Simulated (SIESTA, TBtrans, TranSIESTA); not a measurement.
# 7 atomic layers of AlAs(001), As-terminated, between Au(100) leads (relaxed at zero bias, lead layers held): electron transport, part 4 of 4

A study of how the conductance of 7 atomic layers of AlAs(001), As-terminated, between Au(100) leads (relaxed at zero bias, lead layers held) changes with the level of theory. The current runs along the third cell vector; the first and last atoms are layers of the leads.

SIESTA 5.4.2, TranSIESTA 5.4.2 and TBtrans 5.4.2; PBE, numerical atomic orbitals (DZP), PseudoDojo norm-conserving files converted to PSML; other levels are named step by step (the session's first sound run).

So far, conductance (G₀): step 5 (T(E) at 0 V) 0.0842; step 7 (case periodic cell) 0.0876; step 9 (case basis SZP, periodic cell) 0.0754; step 11 (LDA PseudoDojo norm-conserving, case functional LDA, periodic …) 0.108.

## (13) Transmission at zero bias

This step: PBE, numerical atomic orbitals (DZP), PseudoDojo norm-conserving files converted to PSML; Hamiltonian of the periodic cell between leads' self-energies (TBtrans 5.4.2).

TBT.fdf reads:

```
TS.Voltage 0 eV
TBT.HS DEV.TSHS
%block TBT.k
  24 0 0 0.0
  0 24 0 0.0
  0 0 1 0.0
%endblock TBT.k
%block TBT.Contour.line
  from -0.62 eV to 0.62 eV
  delta 0.04 eV
  method mid-rule
%endblock TBT.Contour.line
TBT.T.Bulk true
TBT.DOS.Gf true
TBT.T.Eig 0
TBT.Elecs.Eta 0.0001 eV
%include DEV.fdf
```

Command:

```
OMP_NUM_THREADS=1 mpirun -n 4 tbtrans TBT.fdf > dense.tbt0.out
```

The program printed:

```text
[set-up: chosen lines alone; mixer, timer, moment and ruler lines and repeats of a warning are left out throughout]
                           *  WELCOME TO TBtrans  *
reinit: Reading from file TBT.fdf
reinit: System Label: DEV
tbt: Number of transport k-points = 290
tbt: Electronic temperature (reference)             =  300.0000 K
tbt: No applied bias
tbt:           >> Electrodes <<
tbt: >> Left
tbt:   Chemical shift                               =    0.000000 eV
tbt:   Electronic temperature                       =  300.000000 K
[...]
tbt:   Electronic temperature                       =  300.000000 K
tbt:   Electrode self-energy imaginary Eta          =  0.1000E-03 eV
ts:              >> TBtrans contour <<
 Left principal cell is perfect!
 Right principal cell is perfect!
Region (17): [A]-device
  [ 9 -- 25 ]
  [ 1 -- 8 ]
  [ 9 -- 14 ]
  [ 26 -- 33 ]
  [ 20 -- 25 ]
Region (4): [TRI] device region
tbt: [memory] sum of electrode and sparse: 10.394 MB
tbt: Estimated file size of DEV.TBT.nc: 20.866 MB
[...]
Currents (ensure entire Fermi function window):
Left -> Right, V [V] / I [A]:  0.00000     V /  0.00000     A
Left -> Right, V [V] / P [W]:  0.00000     V /  0.00000     W
```

Run time: 15 min. Hardware: 4 MPI ranks of Arm Neoverse V1, shared host; peak memory 0.22 GiB.

One spin. Transmission against energy, zero at the Fermi level:

| energy (eV) | transmission |
| --- | --- |
| -0.600 | 0.102 |
| -0.520 | 0.104 |
| -0.480 | 0.0939 |
| -0.320 | 0.0903 |
| -0.200 | 0.0914 |
| -0.080 | 0.105 |
| 0.000 | 0.102 |
| 0.080 | 0.0946 |
| 0.120 | 0.0986 |
| 0.200 | 0.0977 |
| 0.320 | 0.114 |
| 0.480 | 0.103 |
| 0.600 | 0.114 |

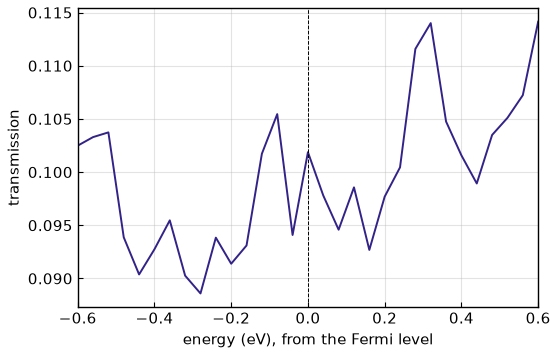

Transmission against energy.

The conductance is 0.0987 G0, 17 % over that of the case PBE, DZP. Per area that is a resistance of 0.0227 Ω µm², or 21.5 fΩ m² once the contact resistance of the lead's 1.891 channels (thermal mean) is taken off.

## (14) The ladder of levels

This step: transmission of one junction over levels of basis, functional and code, with cost (SIESTA post-processed).

The levels are set side by side. They share one geometry, unless a row names other leads, so they differ by the settings that each row names.

Times from shared hosts. Ladder, by row:

| level | program | T at E_F, sum over listed spins | conductance (G0) | r.m.s. of T(E) from the first row | core-minutes, all zero-bias steps |
| --- | --- | --- | --- | --- | --- |
| PBE, DZP | TBtrans | 0.07783 | 0.08416 | 0 | 43.8 |
| periodic cell | TBtrans | 0.08211 | 0.08762 | 0.004688 | 37.46 |
| basis SZP, periodic cell | TBtrans | 0.0689 | 0.07544 | 0.01299 | 14.03 |
| functional LDA, periodic cell | TBtrans | 0.1021 | 0.1082 | 0.01813 | 34.57 |
| periodic cell, transverse k mesh 24×24 | TBtrans | 0.1019 | 0.09872 | 0.01435 | 81.01 |

1e-10 stands for smaller values and for energies where a level's lead has no channel. Table of transmission by energy, zero at the Fermi level:

| energy (eV) | PBE, DZP | periodic cell | basis SZP, periodic cell | functional LDA, periodic cell | periodic cell, transverse k mesh … |
| --- | --- | --- | --- | --- | --- |
| -0.600 | 0.0773 | 0.0785 | 0.0774 | 0.0832 | 0.102 |
| -0.440 | 0.0955 | 0.0957 | 0.0968 | 0.101 | 0.0904 |
| -0.360 | 0.115 | 0.115 | 0.0972 | 0.125 | 0.0955 |
| -0.280 | 0.0918 | 0.0945 | 0.0864 | 0.106 | 0.0886 |
| -0.160 | 0.105 | 0.107 | 0.0997 | 0.114 | 0.0931 |
| -0.080 | 0.113 | 0.109 | 0.109 | 0.115 | 0.105 |
| 0.000 | 0.0778 | 0.0821 | 0.0689 | 0.102 | 0.102 |
| 0.120 | 0.0967 | 0.104 | 0.0812 | 0.113 | 0.0986 |
| 0.160 | 0.0840 | 0.0874 | 0.0719 | 0.109 | 0.0927 |
| 0.280 | 0.141 | 0.126 | 0.114 | 0.136 | 0.112 |
| 0.440 | 0.104 | 0.102 | 0.0865 | 0.122 | 0.0989 |
| 0.600 | 0.110 | 0.107 | 0.0894 | 0.130 | 0.114 |

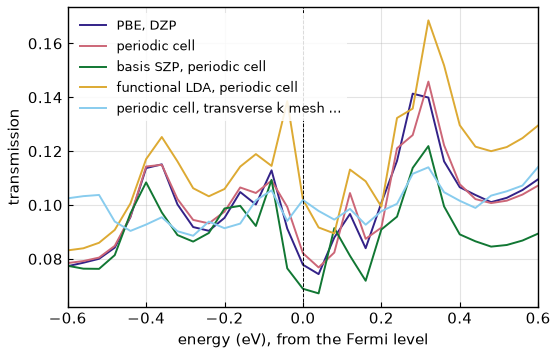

Transmission, plotted against energy.

## (15) What came out

| Quantity | Value |
| --- | --- |
| conductance, PBE, DZP | 0.0842 G₀ |
| conductance, periodic cell | 0.0876 G₀ |
| conductance, basis SZP, periodic cell | 0.0754 G₀ |
| conductance, functional LDA, periodic cell | 0.108 G₀ |
| conductance, periodic cell, transverse k mesh 24×24 | 0.0987 G₀ |
| largest force component left on a free atom in the relaxation shown, at its settings | 0.0643 eV/Å |

The conductance is 0.0842 G0 by PBE, DZP and spans 0.0754 (basis SZP, periodic cell) to 0.108 G0 (functional LDA, periodic cell) over the 5 levels of the ladder counted here; side tests aren't counted. So the choice matters moderately. In the case PBE, DZP the junction passes 4.4 % of what the lead's channels allow. Among rungs that give a conductance the cost spans 14 to 81 core-minutes on shared hosts, where costs within about 30 % count as alike and the number of cycles enters too; among the ladder's rungs the cheapest within 10 % of the conductance by PBE, DZP is periodic cell or PBE, DZP, a match at the Fermi level that need not hold over the whole curve. In the case basis SZP, periodic cell T(E) doesn't run one way near the Fermi level; it lies from 0.067 to 0.11 within 0.08 eV. T(E) is not on one transverse mesh throughout (12×12 and 24×24), so differences between cases hold the meshes' errors too. TranSIESTA warns that the electrodes have fewer than the 20 k-points along the current that it recommends. The first level has open boundaries; rungs on a periodic cell are best compared with each other, since against an open run the change of boundary enters too. The barrier is strained to the lead's lattice, with one termination and registry; semilocal functionals give it too small a gap. Spin-orbit coupling is left out. Of the session's 17 records, 4 are not shown: repeated electrode runs and relaxations, cycles of the same form as earlier ones, some side tests of settings, or summaries that rest on unsound runs.

[Logs are printed without paths, hosts, clocks, repeated set-up lines and the standing remarks that a program may print on its own settings, such as how far it seeks lower states.]

[Hosts, paths, dates, database ids (printed as entryN), source tags and the programs' standing remarks are cut or masked in the printed files.]

[The hand estimate by Mott's formula is printed only where it lies within 25 % of the full integral.]
